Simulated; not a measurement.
# Cd/SiC/Cd: the effect of an inserted layer, part 5 of 6

What does a monolayer at the interface do to tunnelling in Cd/SiC/Cd? Both electrodes are Cd hcp(0001); the barrier is SiC wurtzite(0001) (whole bilayers). In the first transport cell, after relaxation, the nearest pair of electrode and barrier is Cd–C at 2.26 Å, along the normal, at the lower face and Cd–Si at 3.14 Å, at a slant, at the upper one. Added layers are forced onto the same net, whatever their own spacing. All share a net of side 3.03 Å, which strains the lower electrode by +0.0 % and the barrier by -1.9 %, against typed lattice constants near PBE's. The first steps treat the bulk electrodes alone.

PBE DFT, plane waves, PAW files (the session's first sound run).

So far, transmission at the Fermi level (a spin, zone mean): step 4 (the open system: T(E), inserted clean, atomic planes in the barrier 8) 0.00853; step 5 (conductance, inserted clean, atomic planes in the barrier 8) 0.00838.

**7. Transmission over a wide range of energy, inserted 2 monolayer of Hf at the left face, gap between the electrodes 18.48 Å**

This step: PBE DFT, plane waves, PAW files; ballistic transmission by layer matching between semi-infinite leads.

System of this step: Cd/2 monolayer of Hf/SiC/Cd. The cell holds 32 atoms: 22 Cd, 2 Hf, 4 C and 4 Si. Its edges and angles: a = 3.030 Å, b = 3.030 Å, c = 90.753 Å, α = 90.0°, β = 90.0°, γ = 120.0°. Regions: left electrode, 11 atoms (11 Cd); barrier, 10 atoms (2 Hf, 4 C and 4 Si); right electrode, 11 atoms (11 Cd). Vacuum lies along c.

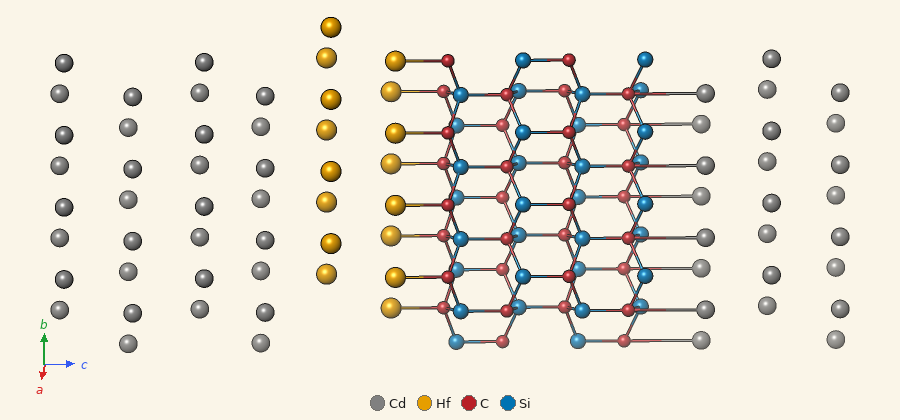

The cell of this step (cadmium grey, hafnium orange, carbon red, silicon blue). Drawn is a stretch of 33 Å of the 77 Å that the atoms span along c, seen along the normal of the bc plane, with neighbouring cells across it.

A wide window again for the changed junction, to set beside the clean one.

input.yaml reads:

```yaml
crystal:
  lattice:
    - [3.03, 0.0, 0.0]
    - [-1.515, 2.6240569735, 0.0]
    - [0.0, 0.0, 90.7527510564]
  atoms:
    - { symbol: Cd, position: [0.33333333, 0.66666667, 0.077132648] }
    - { symbol: Cd, position: [0.0, 0.0, 0.1095419173] }
    - { symbol: Cd, position: [0.33333333, 0.66666667, 0.1419511866] }
    - { symbol: Cd, position: [0.0, 0.0, 0.1743604559] }
    - { symbol: Cd, position: [0.33333333, 0.66666667, 0.2067697252] }
    - { symbol: Cd, position: [0.0, 0.0, 0.2391789945] }
    - { symbol: Cd, position: [0.33333333, 0.66666667, 0.2715882639] }
    - { symbol: Cd, position: [0.0, 0.0, 0.3039975332] }
    - { symbol: Cd, position: [0.33333333, 0.66666667, 0.3364068025] }
    - { symbol: Cd, position: [0.0, 0.0, 0.3688160718] }
    - { symbol: Cd, position: [0.33333333, 0.66666667, 0.3976735675] }
    - { symbol: Hf, position: [0.66666667, 0.33333333, 0.4267437034] }
    - { symbol: Hf, position: [0.0, 0.0, 0.4572424514] }
    - { symbol: C, position: [0.0, 0.0, 0.4815225315] }
    - { symbol: Si, position: [0.33333333, 0.66666667, 0.4881116126] }
    - { symbol: C, position: [0.33333333, 0.66666667, 0.5094710849] }
    - { symbol: Si, position: [0.0, 0.0, 0.5162640431] }
    - { symbol: C, position: [0.0, 0.0, 0.5375077706] }
    - { symbol: Si, position: [0.33333333, 0.66666667, 0.5443331906] }
    - { symbol: C, position: [0.33333333, 0.66666667, 0.5656514784] }
    - { symbol: Si, position: [0.0, 0.0, 0.5727327728] }
    - { symbol: Cd, position: [0.33333333, 0.66666667, 0.6013403062] }
    - { symbol: Cd, position: [0.0, 0.0, 0.6311839282] }
    - { symbol: Cd, position: [0.33333333, 0.66666667, 0.6635931975] }
    - { symbol: Cd, position: [0.0, 0.0, 0.6960024668] }
    - { symbol: Cd, position: [0.33333333, 0.66666667, 0.7284117361] }
    - { symbol: Cd, position: [0.0, 0.0, 0.7608210055] }
    - { symbol: Cd, position: [0.33333333, 0.66666667, 0.7932302748] }
    - { symbol: Cd, position: [0.0, 0.0, 0.8256395441] }
    - { symbol: Cd, position: [0.33333333, 0.66666667, 0.8580488134] }
    - { symbol: Cd, position: [0.0, 0.0, 0.8904580827] }
    - { symbol: Cd, position: [0.33333333, 0.66666667, 0.922867352] }
kpoints:
  mp_grid: { grid: [12, 12, 1] }
scf:
  occupations: { method: fermi_dirac, width: 0.1 }
  max_iter: 150
hamiltonian:
  xc: pbe
output:
  transmission:
    kmesh: [12, 12]
    e_range: [-2, 3]
    de: 0.1
    leads: [[4, 6], [26, 28]]
  dos: { projected: true, e_range: [-6, 5], de: 0.05 }
  write_potential: true
  write_density: true
  volumetric_format: npy
  elf: true
```

Run with:

```sh
$ dft run input.yaml --threads 4 --pin off --max-ram 10240MiB --backend cpu --events-out ev --progress --plain --runs-dir out
```

Numbers of over 12 decimals in the logs are rounded to 6 here.

The program printed:

```text
[...]
Crystal: 32 atoms, lattice volume = 721.565 Å³
Basis set: ecut = 420 eV, 13911 PW (Γ)
Bands: 315, of which v1, the nominal top of the filled ones, is band 262 counted from 1 (261 counted from 0)
Symmetry: 6 space group operations
[...]
k-points: 19 of 144 (time reversal used)
[...]
SCF iter   1: F=—  HF=-216587.258073 eV  |F-HF|=—  |Δ(HF+E_count)|=         —  Δρ=4.48e-3  dr2=3.36e1  ethr=1.77e-3  ⟨swp⟩=5.4  Hψ=22574  notcnv=0  defer=254
[...]
SCF iter   9: F=-216587.040899 eV  HF=-216587.040899 eV  |F-HF|=5.67e-8  |Δ(HF+E_count)|=   1.39e-8  Δρ=1.35e-6  dr2=6.86e-8  ethr=1.91e-11  ⟨swp⟩=12.3  Hψ=31110  notcnv=0
SCF 1 converged in 9 iterations: F = -216587.040899 eV  dr2 = 6.86e-8
[...]
transmission: 158 of 1558 steps passed
transmission: 314 of 1558 steps passed
[...]
transmission: 1558 of 1558 steps passed
[...]
SCF converged after 9 iterations
Free energy (F): -216587.040899 eV
[...]
Internal energy: -216586.718999 eV  (E = F + TS)
E sigma→0 (E₀):  -216586.879949 eV
Entropy (-TS):   -0.321900 eV (-10.059 meV/atom)
Fermi energy:    11.516025 eV
[...]
--- Band table (eV; the first three rows and the last of 19) ---
  k-point 0: bands = [... 258 lower, 9.8799, 10.0608, 10.2539, 10.2539, 10.6406, 10.6745, 10.7341, 10.7341, ... 49 higher]
  k-point 1: bands = [... 258 lower, 9.8259, 9.9257, 10.1053, 10.1495, 10.2469, 10.6229, 10.7927, 10.8465, ... 49 higher]
  k-point 2: bands = [... 258 lower, 9.7448, 9.8321, 10.0881, 10.3215, 10.4371, 10.4978, 11.2367, 11.2786, ... 49 higher]
  k-point 18: bands = [... 258 lower, 12.0813, 12.0860, 12.1113, 12.1298, 12.1698, 12.1927, 12.2609, 12.2940, ... 49 higher]
--- Transmission ---
  basis      : 73 plane waves across, 82 finite elements along
  points     : 19, standing for a mesh of 12 x 12
[...]
channels       : 6.319444e-1 a spin
[...]
slowest decay  : 0.0774 /Å at (0.4167, 0.0000)
[...]
channels       : 6.319444e-1 a spin
[...]
slowest decay  : 0.0769 /Å at (0.4167, 0.0000)
  junction   : crystal 0 to crystal 1, 20.24 to 67.58 Å
    transmission   : 1.090449e-2 a spin
[...]
```

It took 7.8 min on 4 threads of Intel Xeon at 2.50GHz (Skylake/Cascade Lake), shared host; peak memory 7 GiB; 30 min of CPU time.

This step gave:

- free energy: -216587.0409 eV
- Fermi energy: 11.52 eV
- transmission at the Fermi level (a spin, zone mean): 0.01090
- channels of the lower lead: 0.6319
- channels of the upper lead: 0.6319
- potential step in the lower lead: 64.9 meV
- potential step in the upper lead: 37.9 meV

One spin. The transmission, zone mean by energy, zero at the Fermi level:

```csv
energy (eV),"transmission, zone mean"
-2.00,0.0671
-1.70,0.0989
-1.60,0.0706
-1.40,0.0745
-1.20,0.0582
-0.80,0.0158
-0.50,0.00474
-0.10,0.0299
0.00,0.0109
0.30,0.00582
0.70,0.0109
1.10,0.0125
1.50,0.0793
1.80,0.0177
2.20,0.00517
2.60,0.0726
2.90,0.125
3.00,0.0892
```

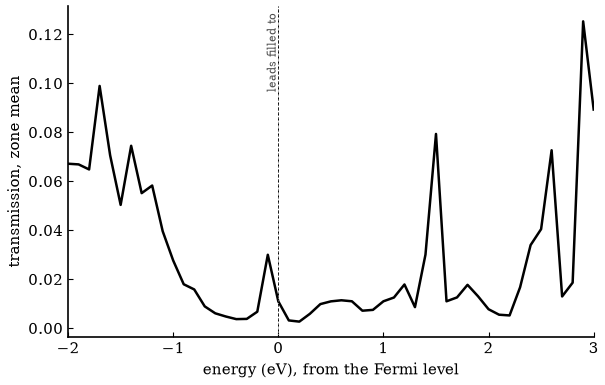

Transmission, zone mean against energy.

One spin. Open channels, zone mean, lower lead = upper lead against energy, zero at the Fermi level:

```csv
energy (eV),"open channels, zone mean, lower lead = upper lead"
-2.00,0.694
-1.70,0.715
-1.40,0.757
-1.10,0.799
-0.80,0.757
-0.50,0.507
-0.20,0.549
0.00,0.632
0.10,0.660
0.40,1.03
0.60,0.757
0.90,0.965
1.20,1.02
1.50,1.13
1.80,1.19
2.10,1.24
2.40,1.32
2.70,1.09
3.00,1.24
```

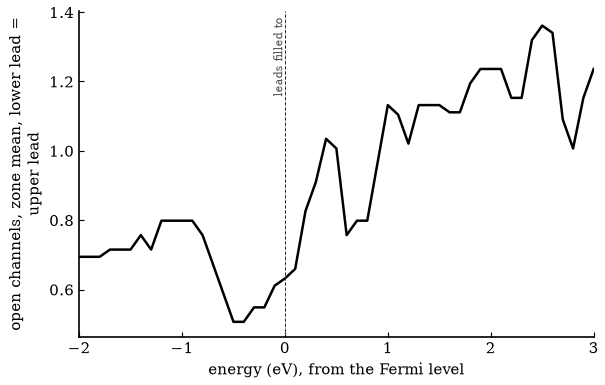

Open channels, zone mean, lower lead = upper lead, plotted against energy.

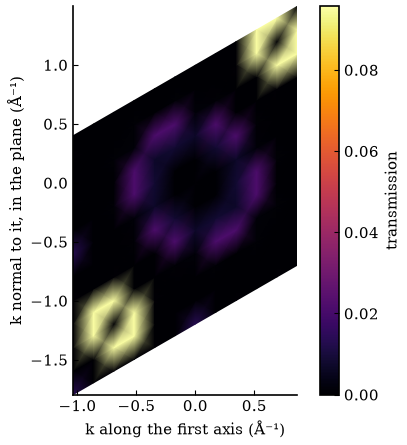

Transmission over k1 and k2. At 0.0000 eV from the Fermi level.

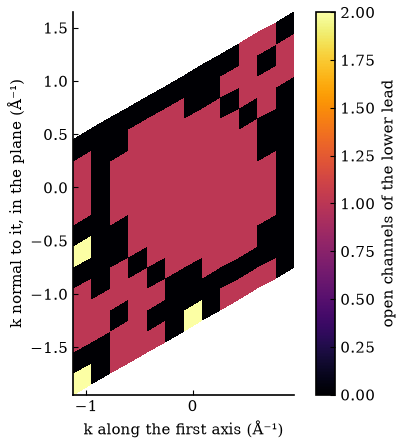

Open channels of the lower lead over k1 and k2. At 0.0000 eV from the Fermi level.

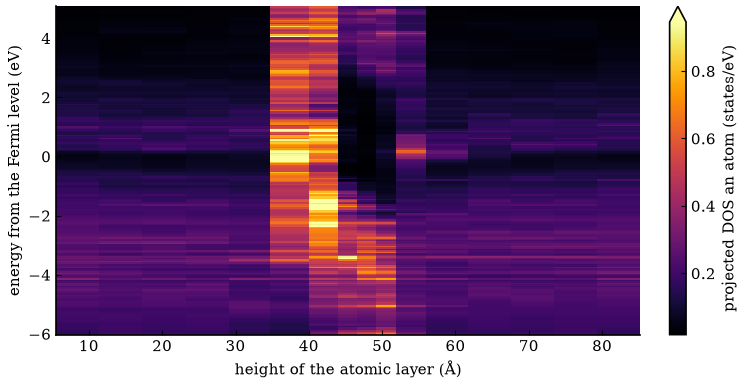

Projected DOS an atom over height of the atomic layer and energy from the Fermi level. Layers: Cd Cd Cd Cd Cd Cd Cd Cd Cd Cd Cd Hf Hf C Si C Si C Si C Si Cd Cd Cd Cd Cd Cd Cd Cd Cd Cd Cd; projections on atoms miss part of the total, and the computed bands can run out at the top of the range; a column is the mean of 2 neighbouring layers, the last of those left over.

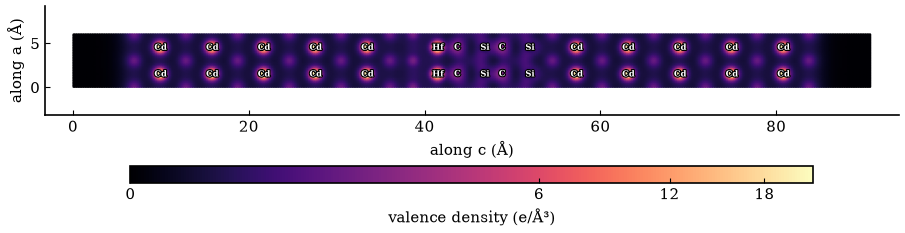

Valence density in the ca plane at fractional y = 0.000, with atoms of Cd and Hf and C and Si within 0.2 Å of it. It is the smooth field of the valence electrons, not physical close to the nuclei. The map starts off the cell's origin, so that atoms lie inside it. The colour scale is stretched toward low values.

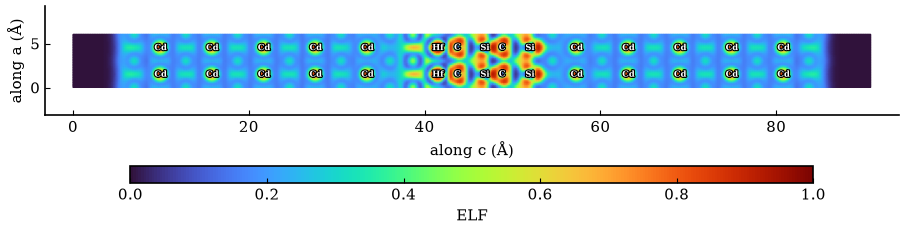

ELF in the ca plane at fractional y = 0.000, with atoms of Cd and Hf and C and Si within 0.2 Å of it. It is the smooth field of the valence electrons, not physical close to the nuclei. The map starts off the cell's origin, so that atoms lie inside it.

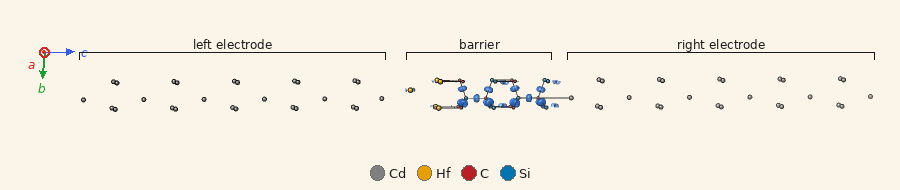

Surface of ELF = 0.85. Bonds to atoms that aren't drawn are left out.

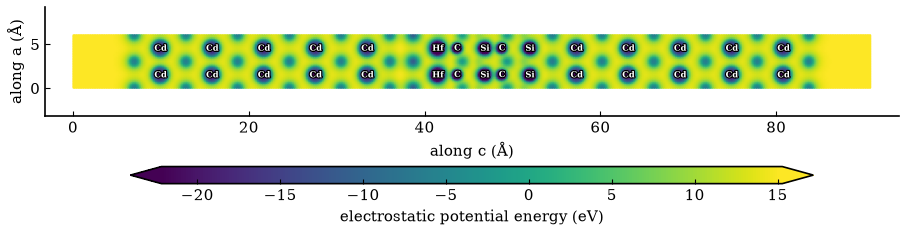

Electrostatic potential energy in the ca plane at fractional y = 0.000, with atoms of Cd and Hf and C and Si within 0.2 Å of it. With pseudopotentials it is smooth inside the atoms' cores, unlike the true potential. The map starts off the cell's origin, so that atoms lie inside it.

At the Fermi level the transmission is 0.011, as a zone mean for one spin on this coarse mesh. In the worse lead the potential repeats within 65 meV, which the program flags as too much for a lead, so G carries that doubt.

**8. Conductance, inserted 2 monolayer of Hf at the left face, gap between the electrodes 18.48 Å**

The conductance of the changed junction, on the mesh and energies of the first conductance run.

input.yaml, as its differences from that of step 7:

```diff
@@ -47,10 +47,5 @@
   transmission:
-    kmesh: [12, 12]
-    e_range: [-2, 3]
-    de: 0.1
+    kmesh: [30, 30]
+    e_range: [-0.26, 0.27]
+    de: 0.0375
     leads: [[4, 6], [26, 28]]
-  dos: { projected: true, e_range: [-6, 5], de: 0.05 }
-  write_potential: true
-  write_density: true
-  volumetric_format: npy
-  elf: true
```

The program printed:

```text
[...]
Crystal: 32 atoms, lattice volume = 721.565 Å³
Basis set: ecut = 420 eV, 13911 PW (Γ)
Bands: 315, of which v1, the nominal top of the filled ones, is band 262 counted from 1 (261 counted from 0)
Symmetry: 6 space group operations
[...]
k-points: 19 of 144 (time reversal used)
[...]
SCF iter   1: F=—  HF=-216587.258073 eV  |F-HF|=—  |Δ(HF+E_count)|=         —  Δρ=4.48e-3  dr2=3.36e1  ethr=1.77e-3  ⟨swp⟩=5.4  Hψ=22574  notcnv=0  defer=254
[...]
SCF iter   9: F=-216587.040899 eV  HF=-216587.040899 eV  |F-HF|=5.67e-8  |Δ(HF+E_count)|=   1.39e-8  Δρ=1.35e-6  dr2=6.86e-8  ethr=1.91e-11  ⟨swp⟩=12.3  Hψ=31110  notcnv=0
SCF 1 converged in 9 iterations: F = -216587.040899 eV  dr2 = 6.86e-8
[...]
transmission: 691 of 6825 steps passed
transmission: 1366 of 6825 steps passed
[...]
transmission: 6825 of 6825 steps passed
SCF converged after 9 iterations
Free energy (F): -216587.040899 eV
[...]
Internal energy: -216586.718999 eV  (E = F + TS)
E sigma→0 (E₀):  -216586.879949 eV
Entropy (-TS):   -0.321900 eV (-10.059 meV/atom)
Fermi energy:    11.516025 eV
[...]
--- Band table (eV; the first three rows and the last of 19) ---
  k-point 0: bands = [... 258 lower, 9.8799, 10.0608, 10.2539, 10.2539, 10.6406, 10.6745, 10.7341, 10.7341, ... 49 higher]
  k-point 1: bands = [... 258 lower, 9.8259, 9.9257, 10.1053, 10.1495, 10.2469, 10.6229, 10.7927, 10.8465, ... 49 higher]
  k-point 2: bands = [... 258 lower, 9.7448, 9.8321, 10.0881, 10.3215, 10.4371, 10.4978, 11.2367, 11.2786, ... 49 higher]
  k-point 18: bands = [... 258 lower, 12.0813, 12.0860, 12.1113, 12.1298, 12.1698, 12.1927, 12.2609, 12.2940, ... 49 higher]
--- Transmission ---
  basis      : 73 plane waves across, 75 finite elements along
  points     : 91, standing for a mesh of 30 x 30
[...]
filled         : 90.6 meV over the level at which it is neutral
    channels       : 6.077778e-1 a spin
[...]
slowest decay  : 0.0095 /Å at (0.4667, 0.0000)
[...]
filled         : 90.7 meV over the level at which it is neutral
    channels       : 6.077778e-1 a spin
[...]
slowest decay  : 0.0095 /Å at (0.4667, 0.0000)
  junction   : crystal 0 to crystal 1, 20.24 to 67.58 Å
    transmission   : 4.702235e-3 a spin
[...]
resistance     : 1.3502e-1 Ω µm² beyond half of each lead's own
```

It took 8.7 min on 4 threads; peak memory 5.9 GiB; 32 min of CPU time.

Numbers from this step:

```yaml
transmission_at_the_fermi_level_a_spin_zone_mean: 0.004702
channels_of_the_lower_lead: 0.6078
channels_of_the_upper_lead: 0.6078
ballistic_conductance_of_the_lower_lead: 6.03e14 S/m²
junction_conductance: 7.32e12 S/m²
error_estimates_by_source_in_the_log_s_order: 4.1, 1.3, 15.3, 204.8, 173.7 %
resistance_area_product_beyond_the_leads: 0.1350 Ω um²
```

One spin. Transmission, zone mean against energy, zero at the Fermi level:

```csv
energy (eV),"transmission, zone mean"
-0.260,0.00549
-0.223,0.00652
-0.185,0.0186
-0.147,0.0280
-0.110,0.0276
-0.072,0.0152
-0.035,0.0114
0.003,0.00470
0.040,0.00373
0.077,0.00340
0.115,0.00342
0.152,0.00413
0.190,0.00406
0.228,0.00343
0.265,0.00645
```

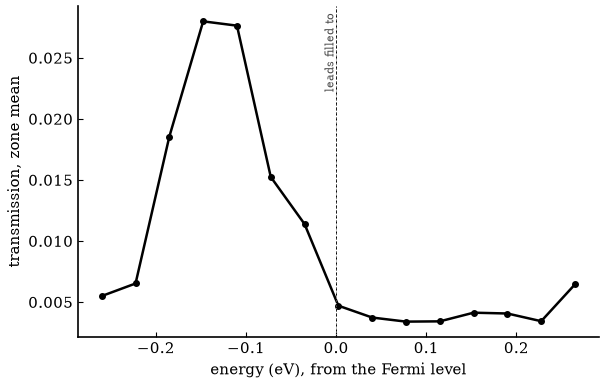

Transmission, zone mean against energy.

One spin. Open channels, zone mean, lower lead = upper lead against energy, zero at the Fermi level:

```csv
energy (eV),"open channels, zone mean, lower lead = upper lead"
-0.260,0.641
-0.223,0.628
-0.185,0.628
-0.147,0.628
-0.110,0.621
-0.072,0.594
-0.035,0.621
0.003,0.608
0.040,0.626
0.077,0.639
0.115,0.632
0.152,0.639
0.190,0.692
0.228,0.732
0.265,0.732
```

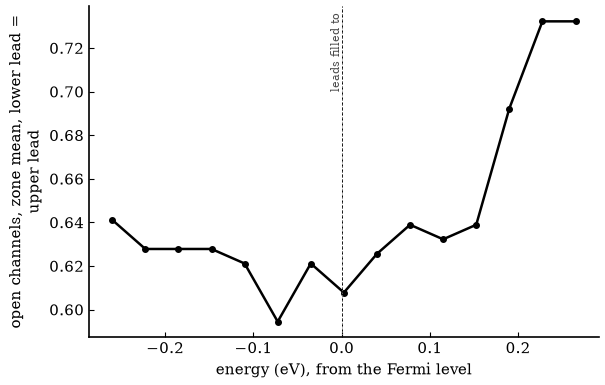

Open channels, zone mean, lower lead = upper lead, plotted against energy.

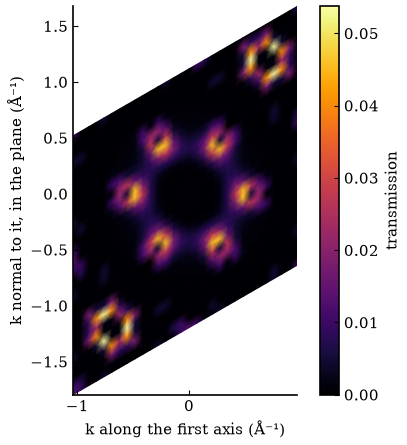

Transmission over k1 and k2. At 0.0025 eV from the Fermi level.

G = 7.3e12 S/m² (1/G = 0.137 Ω µm²), 0.89 times the clean junction, a change inside the error estimates. The largest error estimate is 205 %, from the leads' potential steps. In the worse lead the potential repeats within 65 meV, which the program flags as too much for a lead, so G carries that doubt.

(Part 5 of 6 ends here.)

[Logs are printed without paths, hosts, clocks, repeated set-up lines and the standing remarks that a program may print on its own settings, such as how far it seeks lower states.]

[Hosts, paths, dates, database ids (printed as entryN), source tags and the programs' standing remarks are cut or masked in the printed files.]
